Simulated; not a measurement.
Abstraction of F: C4H9F + C2H7Si → C4H9 + C2H7FSi

Species: C4H9F (1-fluorobutane) `CCCCF`, singlet; C2H7Si `CC[SiH2]`, doublet; C4H9 (1-butyl radical) `[CH2]CCC`, doublet; C2H7FSi `CC[SiH2]F`, singlet. A radical takes F: the energy is the difference in strength between the C–F bond broken and the Si–F bond made.

Shapes, held fixed at every level: PBE0-D4/def2-TZVP. Flexible molecules stand in one conformer, not always the lowest. Programs: an electronic-structure code. The zero-point and thermal change to 298 K, harmonic and unscaled (PBE0-D4/def2-TZVP), is -7.7 kJ/mol.

```tsv
level	kind	ΔH(298 K) (kJ/mol)
MP2/def2-TZVPP	perturbation theory	-171.3
HF/def2-SVP	Hartree–Fock	-170.5
HF/def2-TZVPP	Hartree–Fock	-196.2
SPW92/def2-TZVPP	LDA	-136.5
r2SCAN-D4/def2-TZVPP	meta-GGA	-172.3
B3LYP-D4/def2-TZVPP	global hybrid	-168.5
wB97M-V/def2-TZVPP	range-separated hybrid	-171.9
```

wB97M-V/def2-TZVPP gives ΔH(298 K) = -171.9 kJ/mol; the levels span -196.2 to -136.5. The median of the levels is -171.3. No measured value is set beside it here. Open shells run unrestricted.

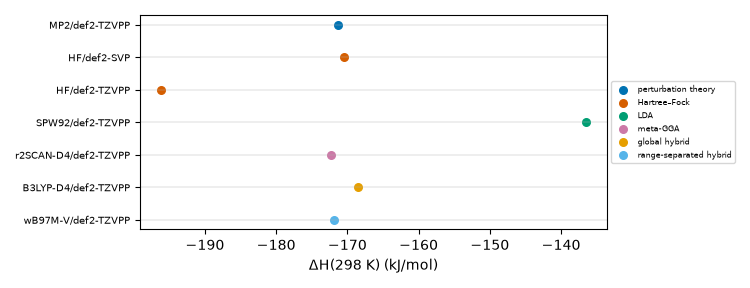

The values of the table, level by level.

Cost: 28 timed runs behind this (inputs of 10 to 14 atoms) took 1.5 s to 5.5 min of wall time each (median 6.5 s), on 2 to 4 threads of AMD EPYC 7R13 or Arm Neoverse V1 (where recorded), plus one NVIDIA H100 GPU for 2 of the runs. Some hosts and some GPUs were shared with other jobs. The program was a development build.
